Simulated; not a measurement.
# AlCl₃ monolayer: electron bands in an electric field

AlCl₃ monolayer; a = 5.952 Å in the plane. A PBE calculation by the program (a plane-wave cutoff of 420 eV and 12 × 12 × 1 k-points). The field stands at right angles to the layer. Each panel has its zero at its own valence-band top.

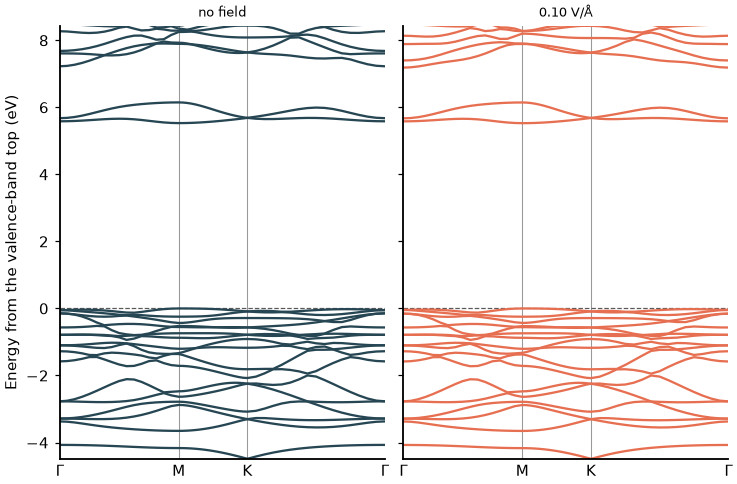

| field | gap on the path (eV) | smallest vertical gap (eV) | valence top | conduction bottom |
| --- | --- | --- | --- | --- |
| no field | 5.53 | 5.53 | M | M |
| 0.10 V/Å | 5.53 | 5.53 | M | M |

The gap on this path changes by less than 0.01 eV. PBE as a rule gives too small a gap, so the measured one is probably larger.

Run times and hardware (PBE-D3(BJ), AlCl3, 8 atoms, k-mesh 12×12×1, cutoff 420 eV), all on 2 threads of Arm Neoverse V1, shared host:

| run | wall time |
| --- | --- |
| SCF, bands and DOS | 50 s |
| SCF and bands | 45 s |
